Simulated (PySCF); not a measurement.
```xyz
19

C     3.4884    0.0461    0.0546
Si    1.7504    0.0972   -0.6807
S     0.4182   -0.3009    0.9569
C    -1.2033   -0.1646    0.1565
C    -1.5681   -1.3719   -0.6667
C    -2.2632    0.5423    0.9449
C    -1.6577    1.2007   -0.2594
H     4.2323    0.2353   -0.7121
H     3.6982   -0.9248    0.4935
H     3.6118    0.7920    0.8341
H     1.5696   -0.9314   -1.7063
H     1.4107    1.4065   -1.2368
H    -0.8950   -1.4776   -1.5163
H    -1.4959   -2.2714   -0.0574
H    -2.5869   -1.2829   -1.0391
H    -3.2747    0.1694    0.8799
H    -2.0003    0.9266    1.9178
H    -0.9942    2.0360   -0.0955
H    -2.2502    1.2827   -1.1590
```

Geometry: GFN2-xTB.

The calculation used PBE0/pcSseg-1, SCF density, gas phase, non-relativistic in PySCF 2.14.0.

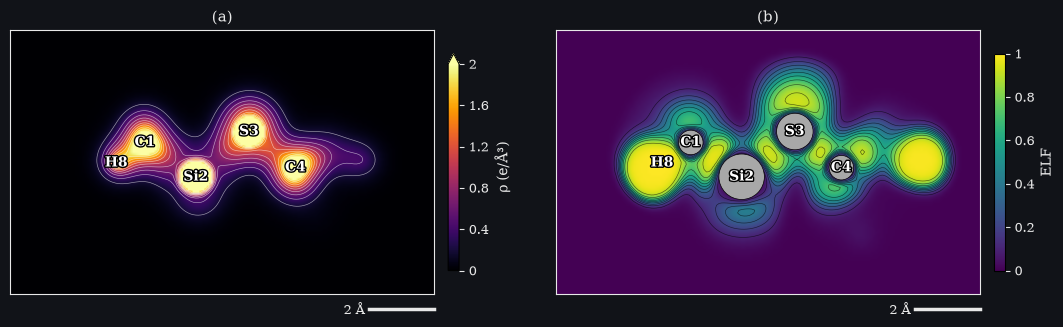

C₅H₁₂SSi. (a) electron density; (b) ELF on the plane of atoms Si2, S3 and C4. Grey discs cover the atomic cores in the ELF map.

### Interpret the plot.

The section cuts through C, Si, S and H sites. C–S (1.81 Å): the density is about 1.2 e/Å³ at the midpoint; the ELF peaks at about 0.90 between the atoms: a shared electron pair. C–Si (1.89 Å): ρ is about 0.93 e/Å³ halfway; the ELF peaks at about 0.95 between the atoms, as expected for localised, covalent bonding. Si–S (2.15 Å): the density is about 0.84 e/Å³ at the midpoint; the ELF peaks at about 0.95 between the atoms (a shared electron pair). C–H (1.08 Å): the density is about 1.9 e/Å³ at the midpoint; the ELF climbs to about 1 towards the hydrogen, as it does in any bond to H; a covalent bond by its length. The ELF also peaks beside S3, away from the bonds: lone-pair regions.

The PBE0/pcSseg-1 NMR shielding run behind this (19 atoms in its input) needed 74 s (wall time) on one thread of Arm Neoverse N1, with a peak memory of 0.86 GiB. The host was shared with other jobs.
